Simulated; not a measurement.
**Molecular dynamics, with input and output: C$_{13}$H$_{11}$IO$_{3}$S (part 2 of 4)**

The same run, continued: C$_{13}$H$_{11}$IO$_{3}$S (dibenziodolium mesylate), SMILES CS(=O)(=O)[O-].c1ccc2c(c1)[I+]c1ccccc1-2; RKS revPBE-d4/def2-SVP. The geometry comes from this level: PBE-D4/def2-SVP.

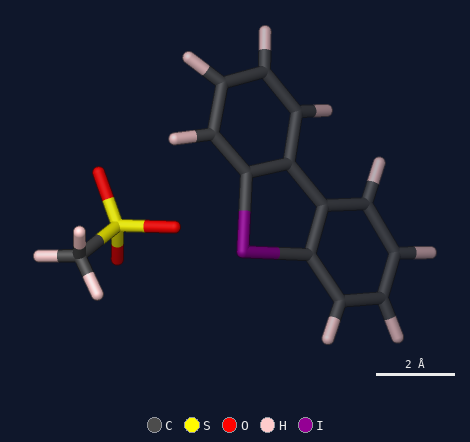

The geometry at step 5 of the log (stick view, seen at a tilt).

**Trajectory as extended XYZ, continued**
```
29
Properties=species:S:1:pos:R:3:forces:R:3 step=1 time_fs=1.0 energy=-38713.58093 temperature=662.7
C    -5.1786    0.7446   -1.3277   -0.0002  -1.2252  -0.0285
S    -3.3859    0.6182   -1.5513   -0.2200  -0.1755   0.7236
O    -2.9846    1.7590   -2.3966    0.2205   0.5868  -0.4886
O    -2.8672    0.8178   -0.0716   -0.0327   0.1127   0.0716
O    -3.0736   -0.7529   -2.0102    0.0468  -0.4339  -0.2546
H    -5.6209    0.6276   -2.3381   -0.0320  -0.0772   0.1551
H    -5.5033   -0.0695   -0.6218    0.1420   0.3983  -0.4976
H    -5.4202    1.7144   -0.9199   -0.1178   0.8346   0.3293
C     0.9356    2.6531   -1.3863   -0.0869  -0.2003   0.0013
C     2.2809    2.3447   -1.1024   -0.1114   0.3761  -0.3065
C     2.5972    1.2174   -0.3482   -0.3696  -0.3644   0.1245
C     1.5741    0.3695    0.1520    0.3927   0.2103  -0.0775
C     0.2485    0.7297   -0.1553   -0.0376  -0.1275   0.1570
C    -0.1055    1.8363   -0.9099   -0.8402   0.3926  -0.4274
I    -1.1722   -0.6396    0.6703   -0.0738  -0.0420  -0.0182
C     0.6624   -1.5647    1.3280   -0.0593  -0.5725   0.4766
C     0.7350   -2.7494    2.0966   -0.2309   0.6346  -0.5835
C     2.0046   -3.2364    2.4532   -1.0724  -0.6917   0.3016
C     3.1484   -2.5562    2.0793    1.2339   0.9884  -0.4641
C     3.0679   -1.3520    1.3241    1.3032   0.1350   0.1340
C     1.8155   -0.8437    0.9390   -0.2995  -0.1415  -0.0008
H     0.6501    3.4999   -2.0217    0.1446   0.1759  -0.0236
H     3.0701    2.9928   -1.5153    0.0571  -0.0826   0.0949
H     3.6289    0.9283   -0.1547    0.3847   0.0816   0.0422
H    -1.1640    2.0717   -1.2002    0.6408  -0.2378   0.3079
H    -0.1803   -3.2945    2.3807    0.0823   0.0287   0.0191
H     2.0365   -4.1838    3.0184    0.2309   0.1245   0.0109
H     4.1390   -2.9462    2.3913   -0.2229   0.1541  -0.1643
H     4.0139   -0.7674    1.0414   -1.0725  -0.8621   0.3855
29
Properties=species:S:1:pos:R:3:forces:R:3 step=2 time_fs=2.0 energy=-38713.27487 temperature=578.3
C    -5.1838    0.7529   -1.3389    0.1142  -2.0385  -0.0553
S    -3.3859    0.6205   -1.5567   -0.4730  -0.3603   1.3922
O    -2.9884    1.7550   -2.3934    0.4244   1.0732  -0.8855
O    -2.8688    0.8125   -0.0740   -0.0500   0.1778   0.0680
O    -3.0691   -0.7474   -2.0021    0.0712  -0.7382  -0.4590
H    -5.6078    0.6270   -2.3593   -0.0724  -0.1451   0.2781
H    -5.5092   -0.0544   -0.6034    0.2159   0.6127  -0.8467
H    -5.4376    1.7111   -0.9528   -0.2004   1.4244   0.5368
C     0.9411    2.6558   -1.3803   -0.1723  -0.3923   0.0022
C     2.2899    2.3473   -1.0969   -0.2877   0.6496  -0.5537
C     2.5964    1.2197   -0.3490   -0.6459  -0.6660   0.2205
C     1.5633    0.3729    0.1495    0.7365   0.3899  -0.1380
C     0.2405    0.7276   -0.1591   -0.0275  -0.1842   0.2721
C    -0.1013    1.8344   -0.9117   -1.2503   0.6956  -0.7714
I    -1.1737   -0.6410    0.6731   -0.1085  -0.0478  -0.0476
C     0.6675   -1.5602    1.3224   -0.0689  -1.0761   0.9274
C     0.7427   -2.7491    2.1119   -0.3310   1.2165  -1.1288
C     2.0181   -3.2380    2.4519   -2.1709  -1.2934   0.5520
C     3.1443   -2.5731    2.0781    2.2835   1.9472  -0.9166
C     3.0685   -1.3451    1.3162    1.9728   0.0294   0.3982
C     1.8218   -0.8359    0.9341   -0.5858  -0.2957   0.0123
H     0.6261    3.4724   -2.0407    0.3046   0.2752   0.0042
H     3.0653    2.9969   -1.5371    0.1074  -0.1585   0.1859
H     3.6099    0.8792   -0.1702    0.6000   0.1783   0.0498
H    -1.1598    2.0820   -1.2488    0.9716  -0.4126   0.5594
H    -0.1764   -3.2942    2.3878    0.1373   0.0436   0.0434
H     2.0087   -4.2032    2.9955    0.4503   0.2505   0.0221
H     4.1352   -2.9670    2.4052   -0.3355   0.2636  -0.3013
H     4.0297   -0.7163    1.0406   -1.6096  -1.4189   0.5793
29
Properties=species:S:1:pos:R:3:forces:R:3 step=3 time_fs=3.0 energy=-38712.96884 temperature=492.2
C    -5.1890    0.7595   -1.3503    0.1777  -2.0590   0.0344
S    -3.3860    0.6226   -1.5618   -0.7015  -0.5170   1.9937
O    -2.9920    1.7518   -2.3908    0.6146   1.5223  -1.2536
O    -2.8705    0.8073   -0.0762   -0.0643   0.2441   0.0768
O    -3.0645   -0.7424   -1.9943    0.0937  -1.0316  -0.6505
H    -5.5953    0.6250   -2.3779   -0.1286  -0.2009   0.3405
H    -5.5130   -0.0335   -0.5930    0.2101   0.6174  -0.9936
H    -5.4569    1.7215   -0.9806   -0.1454   1.4190   0.4970
C     0.9463    2.6581   -1.3744   -0.2839  -0.4756  -0.0728
C     2.2987    2.3505   -1.0919   -0.4514   0.8495  -0.7565
C     2.5951    1.2215   -0.3496   -0.6353  -0.9725   0.3180
C     1.5530    0.3766    0.1468    1.0341   0.5101  -0.1642
C     0.2325    0.7253   -0.1626   -0.0210  -0.2047   0.3572
C    -0.0982    1.8332   -0.9141   -1.3613   0.8797  -0.9999
I    -1.1752   -0.6423    0.6758   -0.1380  -0.0563  -0.0754
C     0.6725   -1.5566    1.3176   -0.0661  -1.4432   1.2935
C     0.7500   -2.7479    2.1262   -0.4046   1.6629  -1.5820
C     2.0298   -3.2407    2.4510   -3.1382  -1.7697   0.7451
C     3.1421   -2.5884    2.0762    3.0774   2.7812  -1.3144
C     3.0707   -1.3383    1.3087    2.1745  -0.2097   0.6995
C     1.8277   -0.8283    0.9293   -0.8349  -0.4663   0.0448
H     0.6050    3.4475   -2.0596    0.4778   0.2980   0.0909
H     3.0614    2.9996   -1.5572    0.1574  -0.2151   0.2640
H     3.5967    0.8318   -0.1852    0.5557   0.3413   0.0154
H    -1.1462    2.0883   -1.2920    1.0126  -0.5090   0.7287
H    -0.1711   -3.2936    2.3953    0.1623   0.0532   0.0662
H     1.9851   -4.2202    2.9728    0.6398   0.3293   0.0572
H     4.1282   -2.9853    2.4163   -0.2973   0.3123  -0.3899
H     4.0301   -0.6789    1.0454   -1.7157  -1.6895   0.6301
29
Properties=species:S:1:pos:R:3:forces:R:3 step=4 time_fs=4.0 energy=-38712.75328 temperature=430.1
C    -5.1940    0.7645   -1.3616    0.1725  -1.3083   0.1933
S    -3.3864    0.6246   -1.5662   -0.8877  -0.6268   2.4865
O    -2.9952    1.7494   -2.3889    0.7770   1.8960  -1.5636
O    -2.8722    0.8022   -0.0785   -0.0761   0.3121   0.1002
O    -3.0599   -0.7380   -1.9869    0.1116  -1.2989  -0.8223
H    -5.5841    0.6212   -2.3932   -0.1977  -0.2424   0.3357
H    -5.5148   -0.0066   -0.5922    0.1242   0.4208  -0.9179
H    -5.4776    1.7454   -1.0037    0.0608   0.8332   0.2463
C     0.9514    2.6601   -1.3685   -0.3970  -0.4805  -0.2037
C     2.3072    2.3543   -1.0875   -0.6092   0.9395  -0.8866
C     2.5932    1.2226   -0.3499   -0.4072  -1.2566   0.3824
C     1.5436    0.3808    0.1440    1.2747   0.5577  -0.1514
C     0.2245    0.7229   -0.1659   -0.0151  -0.1769   0.4044
C    -0.0961    1.8326   -0.9173   -1.1719   0.9184  -1.0692
I    -1.1768   -0.6436    0.6786   -0.1580  -0.0681  -0.1007
C     0.6774   -1.5541    1.3138   -0.0495  -1.6600   1.5598
C     0.7571   -2.7454    2.1392   -0.4528   1.9540  -1.9260
C     2.0390   -3.2448    2.4507   -3.8063  -1.9946   0.8144
C     3.1423   -2.6015    2.0733    3.4645   3.4276  -1.6305
C     3.0747   -1.3315    1.3018    1.9580  -0.5773   1.0121
C     1.8329   -0.8211    0.9245   -1.0380  -0.6605   0.1016
H     0.5885    3.4254   -2.0777    0.6447   0.2801   0.2116
H     3.0591    3.0001   -1.5748    0.2136  -0.2399   0.3193
H     3.5887    0.7876   -0.2001    0.3213   0.5679  -0.0378
H    -1.1230    2.0897   -1.3283    0.7621  -0.5153   0.7795
H    -0.1643   -3.2925    2.4035    0.1542   0.0601   0.0855
H     1.9676   -4.2341    2.9506    0.7788   0.3221   0.1300
H     4.1184   -3.0006    2.4237   -0.1045   0.2983  -0.4203
H     4.0141   -0.6576    1.0561   -1.4471  -1.6815   0.5675
29
Properties=species:S:1:pos:R:3:forces:R:3 step=5 time_fs=5.0 energy=-38712.61155 temperature=388.2
C    -5.1989    0.7684   -1.3727    0.1764  -0.1672   0.2558
S    -3.3870    0.6264   -1.5699   -1.0187  -0.6788   2.8393
O    -2.9979    1.7482   -2.3879    0.8996   2.1620  -1.7894
O    -2.8739    0.7973   -0.0806   -0.0873   0.3821   0.1377
O    -3.0552   -0.7343   -1.9800    0.1206  -1.5218  -0.9685
H    -5.5747    0.6150   -2.4053   -0.2696  -0.2676   0.2762
H    -5.5155    0.0243   -0.6002   -0.0347   0.0526  -0.6221
H    -5.4978    1.7774   -1.0243    0.3260   0.0190  -0.0595
C     0.9561    2.6617   -1.3627   -0.4769  -0.4491  -0.3528
C     2.3152    2.3588   -1.0838   -0.7631   0.8974  -0.9241
C     2.5911    1.2226   -0.3500   -0.1055  -1.4488   0.3762
C     1.5352    0.3854    0.1411    1.4502   0.5273  -0.0992
C     0.2165    0.7204   -0.1689   -0.0018  -0.0969   0.4123
C    -0.0950    1.8328   -0.9213   -0.7039   0.8034  -0.9522
I    -1.1783   -0.6449    0.6813   -0.1656  -0.0835  -0.1223
C     0.6824   -1.5530    1.3113   -0.0208  -1.7256   1.7201
C     0.7637   -2.7413    2.1507   -0.4824   2.0792  -2.1516
C     2.0451   -3.2504    2.4511   -4.0443  -1.8922   0.7195
C     3.1453   -2.6119    2.0691    3.3671   3.8344  -1.8342
C     3.0802   -1.3253    1.2956    1.2911  -1.1347   1.3407
C     1.8373   -0.8144    0.9197   -1.1877  -0.8755   0.1812
H     0.5782    3.4060   -2.0938    0.7765   0.2649   0.3257
H     3.0588    2.9984   -1.5893    0.2762  -0.2286   0.3463
H     3.5839    0.7490   -0.2153    0.0383   0.8043  -0.0792
H    -1.0925    2.0862   -1.3570    0.2399  -0.4285   0.6852
H    -0.1560   -3.2907    2.4125    0.1173   0.0689   0.0992
H     1.9577   -4.2448    2.9297    0.8521   0.2167   0.2393
H     4.1076   -3.0131    2.4270    0.2056   0.2333  -0.3966
H     3.9842   -0.6524    1.0723   -0.7745  -1.3469   0.3971
29
Properties=species:S:1:pos:R:3:forces:R:3 step=6 time_fs=6.0 energy=-38712.47948 temperature=349.6
C    -5.2037    0.7722   -1.3837    0.2570   0.9519   0.1229
S    -3.3879    0.6280   -1.5728   -1.0862  -0.6733   3.0337
O    -3.0001    1.7483   -2.3880    0.9739   2.2986  -1.9122
O    -2.8757    0.7927   -0.0827   -0.0998   0.4544   0.1868
O    -3.0504   -0.7316   -1.9736    0.1167  -1.6815  -1.0848
H    -5.5680    0.6062   -2.4148   -0.3307  -0.2758   0.1865
H    -5.5165    0.0557   -0.6141   -0.2418  -0.4160  -0.1598
H    -5.5148    1.8095   -1.0456    0.5484  -0.6806  -0.2936
C     0.9605    2.6629   -1.3573   -0.4929  -0.4128  -0.4844
C     2.3225    2.3641   -1.0808   -0.9085   0.7219  -0.8645
C     2.5888    1.2215   -0.3497    0.1440  -1.4787   0.2795
C     1.5280    0.3904    0.1381    1.5542   0.4200  -0.0107
C     0.2085    0.7177   -0.1715    0.0301   0.0288   0.3866
C    -0.0944    1.8336   -0.9262   -0.0367   0.5562  -0.6578
I    -1.1799   -0.6462    0.6840   -0.1595  -0.1021  -0.1396
C     0.6873   -1.5532    1.3101    0.0148  -1.6476   1.7744
C     0.7700   -2.7355    2.1604   -0.5035   2.0331  -2.2538
C     2.0479   -3.2576    2.4520   -3.8114  -1.4678   0.4623
C     3.1510   -2.6192    2.0634    2.8312   3.9730  -1.8991
C     3.0867   -1.3200    1.2906    0.1270  -1.9685   1.6933
C     1.8407   -0.8084    0.9151   -1.2786  -1.0979   0.2760
H     0.5753    3.3892   -2.1067    0.8477   0.2837   0.3965
H     3.0612    2.9945   -1.6005    0.3374  -0.1857   0.3461
H     3.5794    0.7180   -0.2313   -0.1703   0.9837  -0.0879
H    -1.0596    2.0786   -1.3793   -0.4801  -0.2645   0.4486
H    -0.1466   -3.2883    2.4224    0.0615   0.0855   0.1046
H     1.9558   -4.2535    2.9111    0.8549   0.0344   0.3686
H     4.0987   -3.0233    2.4266    0.5496   0.1468  -0.3410
H     3.9470   -0.6601    1.0923    0.3515  -0.6188   0.1226
29
Properties=species:S:1:pos:R:3:forces:R:3 step=7 time_fs=7.0 energy=-38712.32861 temperature=307.9
C    -5.2082    0.7768   -1.3945    0.3940   1.7462  -0.1303
S    -3.3892    0.6293   -1.5747   -1.0861  -0.6203   3.0646
O    -3.0017    1.7497   -2.3893    0.9957   2.2972  -1.9237
O    -2.8776    0.7883   -0.0847   -0.1159   0.5290   0.2439
O    -3.0456   -0.7299   -1.9679    0.0963  -1.7626  -1.1684
H    -5.5644    0.5948   -2.4225   -0.3677  -0.2670   0.0958
H    -5.5197    0.0831   -0.6295   -0.4369  -0.8413   0.3191
H    -5.5265    1.8351   -1.0697    0.6775  -1.1042  -0.4121
C     0.9645    2.6638   -1.3522   -0.4284  -0.3845  -0.5779
C     2.3292    2.3700   -1.0786   -1.0329   0.4348  -0.7214
C     2.5867    1.2192   -0.3492    0.2712  -1.3096   0.0967
C     1.5220    0.3958    0.1351    1.5844   0.2431   0.1073
C     0.2005    0.7151   -0.1738    0.0938   0.1837   0.3397
C    -0.0938    1.8348   -0.9315    0.6251   0.2444  -0.2738
I    -1.1815   -0.6476    0.6867   -0.1399  -0.1234  -0.1522
C     0.6922   -1.5548    1.3104    0.0496  -1.4388   1.7260
C     0.7759   -2.7281    2.1684   -0.5255   1.8155  -2.2308
C     2.0478   -3.2660    2.4533   -3.1733  -0.8189   0.0924
C     3.1589   -2.6233    2.0561    2.0298   3.8378  -1.8060
C     3.0934   -1.3162    1.2869   -1.3563  -2.9994   2.0211
C     1.8431   -0.8033    0.9108   -1.3095  -1.3059   0.3751
H     0.5805    3.3751   -2.1158    0.8443   0.3482   0.4028
H     3.0668    2.9888   -1.6083    0.3823  -0.1247   0.3279
H     3.5733    0.6964   -0.2481   -0.2370   1.0574  -0.0582
H    -1.0314    2.0684   -1.3972   -1.2015  -0.0756   0.1459
H    -0.1365   -3.2851    2.4333   -0.0009   0.1148   0.1000
H     1.9622   -4.2619    2.8960    0.7948  -0.1654   0.4874
H     4.0951   -3.0321    2.4229    0.8080   0.0845  -0.2933
H     3.9131   -0.6738    1.1135    1.7648   0.4052  -0.1976
29
Properties=species:S:1:pos:R:3:forces:R:3 step=8 time_fs=8.0 energy=-38712.24616 temperature=286.8
C    -5.2124    0.7827   -1.4055    0.5005   1.9864  -0.3057
S    -3.3908    0.6305   -1.5757   -1.0189  -0.5359   2.9394
O    -3.0027    1.7526   -2.3917    0.9658   2.1633  -1.8269
O    -2.8795    0.7842   -0.0865   -0.1369   0.6050   0.3049
O    -3.0407   -0.7293   -1.9630    0.0573  -1.7562  -1.2183
H    -5.5643    0.5808   -2.4292   -0.3702  -0.2405   0.0312
H    -5.5272    0.1024   -0.6419   -0.5314  -1.0329   0.5909
H    -5.5318    1.8501   -1.0977    0.7014  -1.2118  -0.4179
C     0.9681    2.6644   -1.3476   -0.2852  -0.3595  -0.6316
C     2.3350    2.3762   -1.0769   -1.1185   0.0753  -0.5240
C     2.5847    1.2158   -0.3487    0.2543  -0.9455  -0.1489
C     1.5173    0.4013    0.1322    1.5441   0.0083   0.2448
C     0.1926    0.7127   -0.1759    0.2002   0.3462   0.2865
C    -0.0928    1.8363   -0.9371    0.9602  -0.0291   0.0245
I    -1.1830   -0.6489    0.6894   -0.1080  -0.1462  -0.1599
C     0.6971   -1.5575    1.3121    0.0740  -1.1143   1.5802
C     0.7814   -2.7193    2.1745   -0.5533   1.4339  -2.0845
C     2.0450   -3.2751    2.4547   -2.2697  -0.1093  -0.3077
C     3.1686   -2.6243    2.0474    1.1864   3.4430  -1.5500
C     3.0989   -1.3149    1.2848   -2.4510  -3.7100   2.1745
C     1.8444   -0.7992    0.9067   -1.2874  -1.4748   0.4685
H     0.5938    3.3643   -2.1211    0.7670   0.4516   0.3439
H     3.0761    2.9819   -1.6131    0.3925  -0.0632   0.3063
H     3.5649    0.6849   -0.2655   -0.1427   1.0048   0.0041
H    -1.0147    2.0576   -1.4137   -1.6120   0.0571  -0.0611
H    -0.1265   -3.2808    2.4452   -0.0591   0.1584   0.0845
H     1.9761   -4.2718    2.8855    0.6877  -0.2937   0.5578
H     4.0992   -3.0401    2.4163    0.8727   0.0922  -0.2946
H     3.8960   -0.6835    1.1328    2.7802   1.1974  -0.4108
29
Properties=species:S:1:pos:R:3:forces:R:3 step=9 time_fs=9.0 energy=-38712.34936 temperature=314.6
C    -5.2162    0.7903   -1.4167    0.5123   1.5507  -0.2683
S    -3.3926    0.6316   -1.5758   -0.8895  -0.4377   2.6763
O    -3.0031    1.7567   -2.3953    0.8895   1.9136  -1.6341
O    -2.8815    0.7805   -0.0881   -0.1634   0.6814   0.3662
O    -3.0358   -0.7297   -1.9587   -0.0008  -1.6616  -1.2352
H    -5.5678    0.5646   -2.4357   -0.3330  -0.1941   0.0128
H    -5.5398    0.1119   -0.6486   -0.4658  -0.8805   0.5118
H    -5.5304    1.8535   -1.1297    0.6191  -0.9936  -0.3243
C     0.9715    2.6647   -1.3435   -0.0856  -0.3204  -0.6623
C     2.3399    2.3825   -1.0756   -1.1471  -0.3104  -0.3069
C     2.5830    1.2116   -0.3482    0.1083  -0.4285  -0.4230
C     1.5138    0.4069    0.1295    1.4415  -0.2699   0.3902
C     0.1848    0.7105   -0.1777    0.3528   0.4987   0.2378
C    -0.0910    1.8377   -0.9427    0.7367  -0.1934   0.0832
I    -1.1846   -0.6503    0.6921   -0.0656  -0.1689  -0.1630
C     0.7021   -1.5611    1.3150    0.0790  -0.6909   1.3445
C     0.7864   -2.7093    2.1790   -0.5855   0.9071  -1.8223
C     2.0404   -3.2842    2.4558   -1.2538   0.4956  -0.6553
C     3.1791   -2.6225    2.0375    0.4646   2.8316  -1.1557
C     3.1025   -1.3165    1.2845   -2.3247  -3.4419   2.0285
C     1.8447   -0.7963    0.9030   -1.2213  -1.5870   0.5506
H     0.6144    3.3578   -2.1231    0.6309   0.5713   0.2407
H     3.0891    2.9744   -1.6149    0.3520  -0.0171   0.2956
H     3.5552    0.6831   -0.2828    0.0947   0.8338   0.0869
H    -1.0134    2.0473   -1.4309   -1.4829   0.0826  -0.0304
H    -0.1171   -3.2750    2.4579   -0.1073   0.2129   0.0597
H     1.9967   -4.2845    2.8805    0.5481  -0.2683   0.5487
H     4.1117   -3.0472    2.4070    0.7121   0.1856  -0.3580
H     3.9056   -0.6818    1.1481    2.5848   1.0993  -0.3944
```

Time and hardware: the run behind this (29 atoms in its input) took 2.3 min of wall time on one NVIDIA H100 GPU, with 2 threads of AMD EPYC 7R13. Launch command: `dft run in.yaml --threads 2 --pin off --events-out ev --progress --plain --max-ram 20480MiB --backend cuda --devices 0, --max-vram 18GiB`. The host and GPU were shared with other jobs. The program was a development build.
